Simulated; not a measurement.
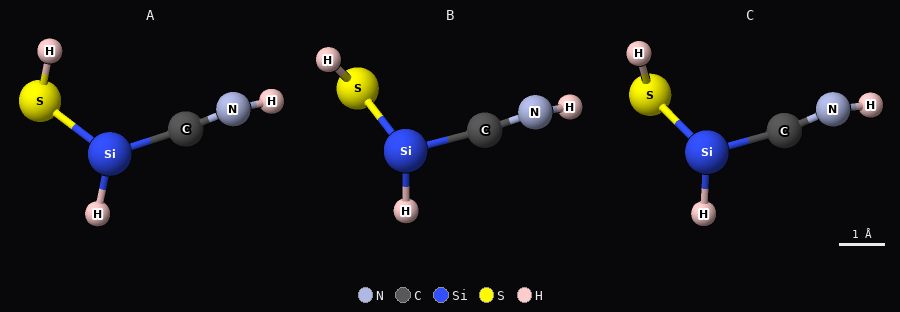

3 geometries from one relaxation of CH3NSSi, in shuffled order. The picture is a ball-and-stick view, seen face on.

The run was meant to prepare an end point of a later path (torsion) calculation, from a guessed geometry; whether the relaxed structure still is that end point isn't judged here.

These are results of RKS revPBE/def2-SVP, not measurements. (no spin polarisation; force threshold 0.015 eV/Å; at most 40 steps)

Put them in the order of the run, from the start to the converged end.

A, C, B. They are steps 0, 2, 16, at +6.53 kcal/mol, +1.66 kcal/mol relative to the last. The energy falls by 6.53 kcal/mol in 16 geometry steps. Largest force component: 1.4 eV/Å at the start, 0.008 eV/Å at the end. The largest moves after the best rigid fit, 0.53 Å, are those of S and H atoms. By element the largest moves are S 0.53 Å, H 0.52 Å, Si 0.24 Å, C 0.14 Å, N 0.09 Å. Among the contacts that change: H–Si 1.449 → 1.519 Å, S–Si 2.153 → 2.204 Å, C–Si 1.806 → 1.856 Å, H–S 1.326 → 1.363 Å. Bond angles that change, for instance: C–Si–H 114.0° → 97.0°, C–Si–S 116.4° → 101.0°, N–C–Si 152.6° → 158.9°. Among other motions, groups turn about S–Si by about 40°.

Cost: the revPBE/def2-SVP relaxation behind this (7 atoms in its input) took 27 s (wall time) on one thread of Intel Xeon Platinum 8375C (Ice Lake), with a peak memory of 0.15 GiB. The command was `dft run input.yaml --threads 1 --pin off --max-ram 2048MiB --backend cpu --events-out ev --progress --plain --runs-dir out`. The host was shared, and the program was a development build.
